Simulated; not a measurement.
C₃H₉Al: frequency calculation

- system: C₃H₉Al, SMILES [CH3][Al]([CH3])[CH3]
- method: HF/6-31G*, RHF

The geometry was optimised with HF/6-31G*. Figures and captions count atoms from 1; the log counts them from 0 in places.

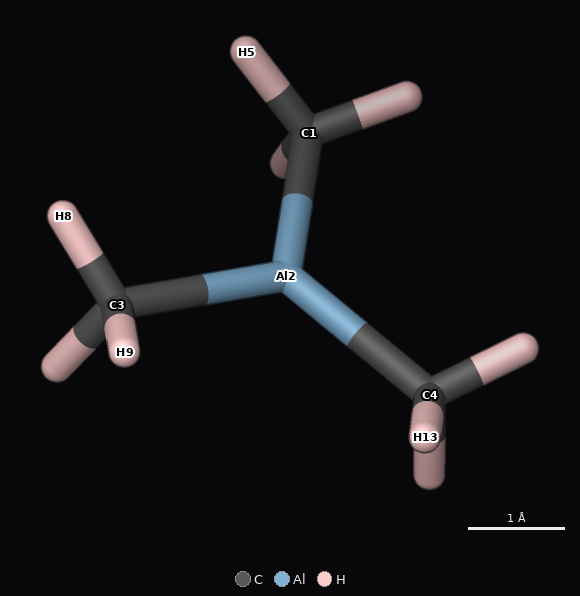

The structure as given in the input (stick view, seen at a tilt; atoms are numbered from 1 in the order of the input). Sticks mark near contacts. Bond lengths as drawn: Al–C 1.98 Å and C–H 1.09 Å.

**Input file**
```yaml
crystal:
  periodic: [false, false, false]
  atoms:
    - {symbol: C, position_ang: [-0.503258, 1.723838, -0.834211]}
    - {symbol: Al, position_ang: [0.032711, -0.002935, -0.025190]}
    - {symbol: C, position_ang: [1.231852, -0.027228, 1.551177]}
    - {symbol: C, position_ang: [-0.697432, -1.699427, -0.740934]}
    - {symbol: H, position_ang: [0.253638, 2.496336, -0.714431]}
    - {symbol: H, position_ang: [-1.410058, 2.105384, -0.361972]}
    - {symbol: H, position_ang: [-0.723339, 1.638629, -1.896473]}
    - {symbol: H, position_ang: [1.929289, 0.808014, 1.559959]}
    - {symbol: H, position_ang: [1.813356, -0.944154, 1.622276]}
    - {symbol: H, position_ang: [0.655130, 0.044202, 2.474850]}
    - {symbol: H, position_ang: [-0.913330, -1.646649, -1.806143]}
    - {symbol: H, position_ang: [-1.638028, -1.951930, -0.248591]}
    - {symbol: H, position_ang: [-0.030519, -2.544079, -0.580307]}
basis:
  gaussian:
    orbitals: "6-31G*"
phonons:
  temperatures: {t_min: 298.15, t_max: 298.15, t_step: 1}
hamiltonian:
  xc: hf
```

Run as:
```bash
dft run run.yaml --threads 1 --pin off --max-ram 3480MiB --events-out events.jsonl --progress --plain --runs-dir runs
```

**The program's output**
```
Functional definition: HF
  name "HF"
  exchange = exact_x
  correlation = 0
971 factors; integrals over basis functions are off by at most 4.0e-4 eV
mean field evaluation 1: about -9813.5937 eV, gradient 3.4e1 eV
mean field evaluation 2: about -9813.6302 eV, gradient 3.4e1 eV
mean field evaluation 4: about -9816.6059 eV, gradient 2.5e0 eV
mean field evaluation 8: about -9816.6336 eV, gradient 2.5e-4 eV
mean field -9816.63358894 eV, -360.7546304402 hartree, gradient 7.1e-6 eV, S^2 0.000000; 0 other end points of the search recorded, 0 dependent functions left out
the calculation of the forces begins
reference -9816.63358894 eV, -360.7546304402 hartree; 20, 20 occupied and 62, 62 virtual orbitals, 971 factors
these checks for a lower state are left out or cut short: stability, starts, cluster_reference, orbital_swaps, neighbouring_geometries, increment
971 factors; integrals over basis functions are off by at most 4.0e-4 eV
mean field evaluation 16: about -9816.6334 eV, gradient 2.6e-6 eV
mean field -9816.63343473 eV, -360.7546247731 hartree, gradient 2.6e-6 eV, S^2 0.000000; 0 other end points of the search recorded, 0 dependent functions left out
[... from here on the field's lines of each further geometry are left out, up to the last ...]
the calculation of the forces begins
reference -9816.63357128 eV, -360.7546297915 hartree; 20, 20 occupied and 62, 62 virtual orbitals, 971 factors
these checks for a lower state are left out or cut short: stability, starts, cluster_reference, orbital_swaps, neighbouring_geometries, increment
971 factors; integrals over basis functions are off by at most 4.0e-4 eV
mean field -9816.63357145 eV, -360.7546297975 hartree, gradient 3.0e-6 eV, S^2 0.000000; 0 other end points of the search recorded, 0 dependent functions left out
the calculation of the forces begins
reference -9816.63357145 eV, -360.7546297975 hartree; 20, 20 occupied and 62, 62 virtual orbitals, 971 factors
WARN: phonons: modes at or below zero, which the zero-point energy, F, S and C_V leave out: 3, the lowest at -44.35 cm⁻¹. A minimum has none, and a first-order saddle one
Total energy: -9816.63358894 eV, -360.7546304402 hartree
Atom 0 at    -0.503258     1.723838    -0.834211 Å, force     0.000041     0.000017    -0.000029 eV/Å
Atom 1 at     0.032711    -0.002935    -0.025190 Å, force    -0.000025     0.000043    -0.000052 eV/Å
Atom 2 at     1.231852    -0.027228     1.551177 Å, force     0.000005    -0.000026     0.000006 eV/Å
Atom 3 at    -0.697432    -1.699427    -0.740934 Å, force     0.000041     0.000008     0.000035 eV/Å
Atom 4 at     0.253638     2.496336    -0.714431 Å, force    -0.000008     0.000028     0.000052 eV/Å
Atom 5 at    -1.410058     2.105384    -0.361972 Å, force    -0.000088     0.000007    -0.000002 eV/Å
Atom 6 at    -0.723339     1.638629    -1.896473 Å, force     0.000030    -0.000010    -0.000013 eV/Å
Atom 7 at     1.929289     0.808014     1.559959 Å, force     0.000011    -0.000026    -0.000061 eV/Å
Atom 8 at     1.813356    -0.944154     1.622276 Å, force    -0.000004    -0.000052     0.000053 eV/Å
Atom 9 at     0.655130     0.044202     2.474850 Å, force     0.000006     0.000053     0.000008 eV/Å
Atom 10 at    -0.913330    -1.646649    -1.806143 Å, force    -0.000012     0.000045    -0.000001 eV/Å
Atom 11 at    -1.638028    -1.951930    -0.248591 Å, force    -0.000023    -0.000027     0.000027 eV/Å
Atom 12 at    -0.030519    -2.544079    -0.580307 Å, force     0.000026    -0.000060    -0.000023 eV/Å
Dipole moment:    -0.000662     0.000079     0.000485 e Å
Vibrations: -44.35 -23.10 -23.02 182.01 182.17 194.55 531.55 612.28 612.61 643.65 672.84 673.12 794.47 826.44 826.46 1395.94 1395.96 1401.60 1594.26 1598.84 1598.87 1604.06 1604.12 1610.99 3159.27 3159.28 3162.12 3215.47 3215.49 3217.37 3239.08 3241.22 3241.26 cm⁻¹, zero-point energy 3.062866 eV
```

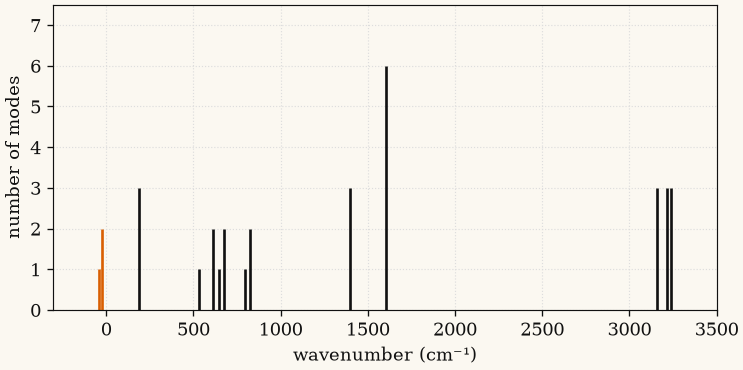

Harmonic vibrational wavenumbers from the force constants; neighbouring modes closer than 15 cm⁻¹ are counted in one stick, and imaginary ones are drawn at negative wavenumbers. 33 modes from 44i to 3241 cm⁻¹, 3 imaginary beyond 8i (44i, 23i, 23i cm⁻¹): not a minimum.

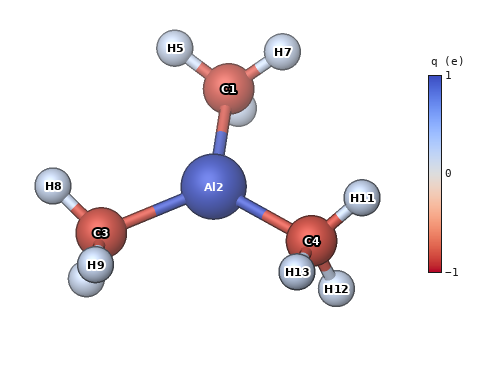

Mulliken charges, as the colour of each atom (ball-and-stick view, seen at a tilt; atoms are numbered from 1 in the order of the input). By element: C −0.82, Al +0.97 and H +0.17 e.

**Summary**

```csv
quantity,value
outcome,converged
total energy,−360.754630 hartree
basis functions,82
largest force,0.000 eV/Å
zero-point energy,0.112558 hartree
dipole moment,0.00 D
"wavenumbers, lowest and highest",44i and 3241 cm⁻¹
hardware,"1 thread of Arm Neoverse V2, 24 GiB of memory available, shared host"
wall time,93 s
peak memory,0.15 GiB
```
